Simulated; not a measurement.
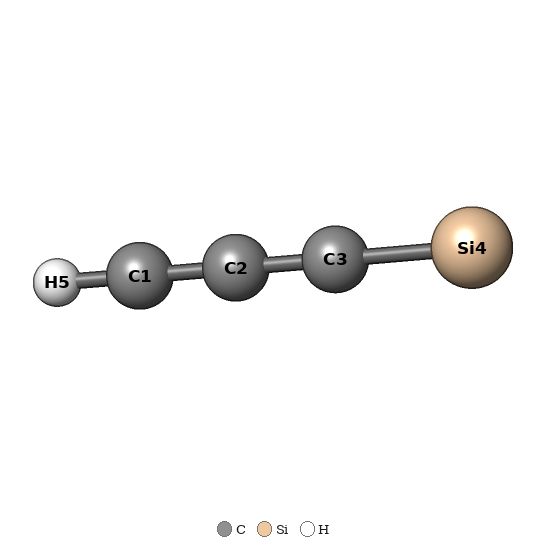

The atoms are numbered. Charge +1, singlet. The geometry was computed by an optimisation with PBE-D4/def2-SVP. No frequency run is at hand to confirm it as a minimum.

Question: Describe the coordination of atom 1.

Answer: C1 has 2 neighbours (C2 at 1.27, H5 at 1.09 Å); the arrangement is linear.

Question: How are the neighbours of atom 2 arranged?

Answer: C2 has 2 neighbours (C1 at 1.27, C3 at 1.31 Å); the arrangement is linear.

Question: How are the neighbours of atom 3 arranged?

Answer: C3 has 2 neighbours (C2 at 1.31, Si4 at 1.80 Å); the arrangement is linear.

Run time: the run behind this (5 atoms in its input) took 38 s (wall time) on 2 threads of AMD EPYC 7B13. The host was shared with other jobs. The program was a development build.
